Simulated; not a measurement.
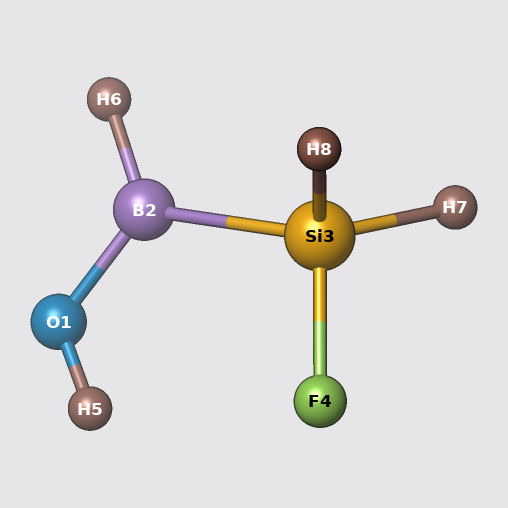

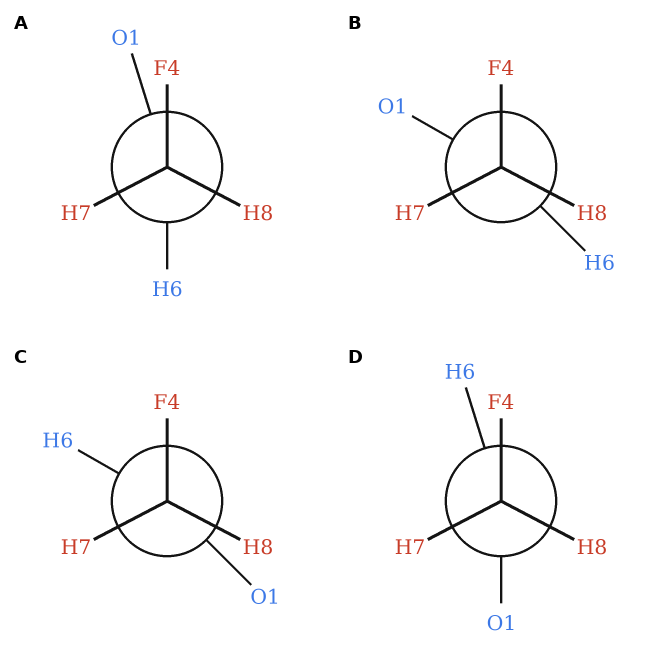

Depth is shown by fading: the farther an atom, the more it takes the colour of the background. Bonds that would overlap in a projection are set slightly apart. The computed structure is the end point of a PBE0-D4/def2-TZVP optimisation. No frequency run is at hand to confirm it as a minimum.

> Which Newman projection shows the view along Si3–B2, with Si3 in front?

A. The torsion angle F4–Si3–B2–O1 is 0°, synperiplanar (eclipsed).

Run time: the PBE0-D4/def2-TZVP relaxation behind this (8 atoms in its input) took 27 s on 2 threads of Arm Neoverse V1. The host was shared, so the time is rough. The program was a development build.
